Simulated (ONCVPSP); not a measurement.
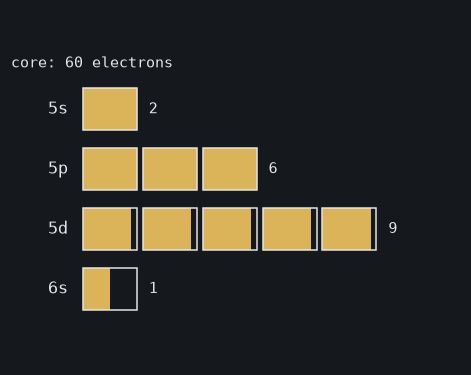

Figure 1. The valence shells of the reference configuration: a box for each of the 2l + 1 orbitals, shaded by the share of the shell that is filled, with the electron count at the right.

# Pseudopotential generation, with input and output: Pt

- system: platinum (Pt, Z = 78), core [Kr] 4d10 4f14, reference valence 5s2 5p6 5d9 6s1, valence charge 18.
- method: ONCV potential, PBE, fully relativistic, made with ONCVPSP 4.0.1

**The input**
```
# ATOM AND REFERENCE CONFIGURATION
# atsym  z   nc   nv     iexc    psfile
  Pt 78.00   10    4        4      upf
#
#   n    l    f
    1    0    2.00
    2    0    2.00
    2    1    6.00
    3    0    2.00
    3    1    6.00
    3    2   10.00
    4    0    2.00
    4    1    6.00
    4    2   10.00
    4    3   14.00
    5    0    2.00
    5    1    6.00
    5    2    9.00
    6    0    1.00
#
# PSEUDOPOTENTIAL AND OPTIMIZATION
# lmax
    2
#
#   l,   rc,      ep,       ncon, nbas, qcut
    0    1.25    0.00    4    8    8.80
    1    1.40    0.00    4    7   10.50
    2    1.95    0.00    5    9    9.60
#
# LOCAL POTENTIAL
# lloc, lpopt,  rc(5),   dvloc0
    4    5    0.90    0.00
#
# VANDERBILT-KLEINMAN-BYLANDER PROJECTORs
# l, nproj, debl
    0    2    3.40
    1    2    3.50
    2    1    1.80
#
# MODEL CORE CHARGE
# icmod, fcfact, rcfact
    0    0.00    0.00
#
# LOG DERIVATIVE ANALYSIS
# epsh1, epsh2, depsh
   -5.00    5.00    0.04
#
# OUTPUT GRID
# rlmax, drl
    6.00    0.01
#
# TEST CONFIGURATIONS
# ncnf
    4
# nvcnf
#   n    l    f
    4
    5    0    2.00
    5    1    6.00
    5    2    9.00
    6    0    0.00
#
    4
    5    0    2.00
    5    1    6.00
    5    2    8.00
    6    0    0.00
#
    4
    5    0    2.00
    5    1    6.00
    5    2    7.00
    6    0    0.00
#
    4
    5    0    2.00
    5    1    6.00
    5    2    9.50
    6    0    0.50
#
```

Hardware: 1 CPU thread, shared host.

Launched with:
```bash
oncvpspr.x < Pt.dat > Pt.out
```

**Output (extracts)**
```
ONCVPSP  (Optimized Norm-Conservinng Vanderbilt PSeudopotential)
relativistic version 4.0.1

#   n    l    f        energy (Ha)
    1    0    2.00    -2.8780101D+03
    2    0    2.00    -5.0518419D+02
    2    1    6.00    -4.2056515D+02    -4.8411336D+02
    3    0    2.00    -1.1865180D+02
    3    1    6.00    -9.5241295D+01    -1.0921099D+02
    3    2   10.00    -7.6544008D+01    -7.9554304D+01
    4    0    2.00    -2.5495715D+01
    4    1    6.00    -1.8166001D+01    -2.1492751D+01
    4    2   10.00    -1.1000408D+01    -1.1618931D+01
    4    3   14.00    -2.5120846D+00    -2.6389997D+00
    5    0    2.00    -3.7329510D+00
    5    1    6.00    -1.9099570D+00    -2.4583127D+00
    5    2    9.00    -2.0757755D-01    -2.5637747D-01
    6    0    1.00    -2.0857177D-01

Reference configufation results
  iterations    27
  all-electron total energy (Ha)   -1.84467584D+04

Begin loop to  construct optimized pseudo wave functions
and semi-local pseudopoentials for all angular momenta

Calculating optimized projector #   1

 for l=   0

    Fraction of norm inside rc  0.841310
    Optimizing pswf for qcut=   8.81 a_B^-1,  ecut=  38.76 Ha
    Residual kinetic energy error=  7.39D-05 Ha
 ERROR pspot:  first pseudo wave function has node,          program will stop
 ERROR pspot: try changing psp parameters for this l
```

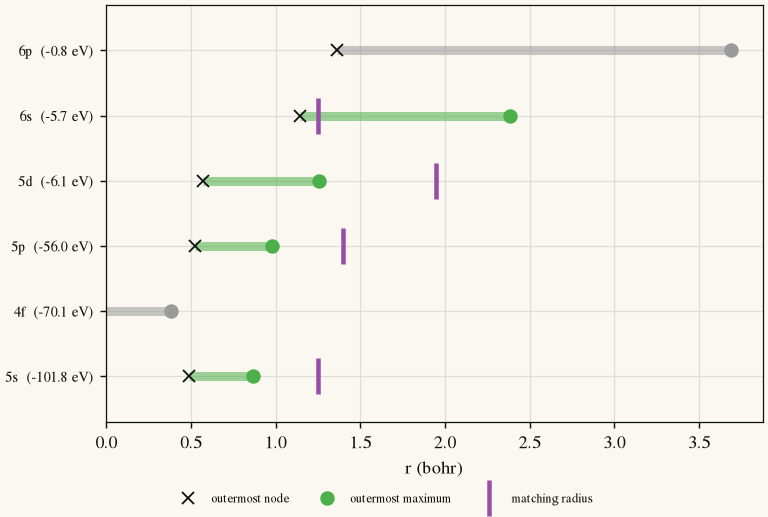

Figure 2. Outer shells of the all-electron reference atom: each bar runs from the outermost node (or the nucleus) to the outermost maximum of u(r); the tick is the radius chosen for the pseudo-wave. Shells without a tick have no pseudo-wave of their own. Levels, nodes and maxima are from ld1.x, scalar-relativistic.

- Radii against the shells: 5s: 1.25 bohr, outside the maximum; 5p: 1.40 bohr, outside the maximum; 5d: 1.95 bohr, outside the maximum; 6s: 1.25 bohr, between node and maximum.

**What the run reported**

```
quantity                value
 outcome  ended with an error
```

**Diagnosis**

The generator stopped with the message “ERROR pspot: first pseudo wave function has node, program will stop”. In words: the optimised pseudo-wave of the first projector has a node, so the radial equation cannot be inverted for a potential. It was at work on the s channel when it stopped.

Time and hardware: the ONCVPSP run behind this lasted 0.24 s of wall time on one thread (processor not recorded).
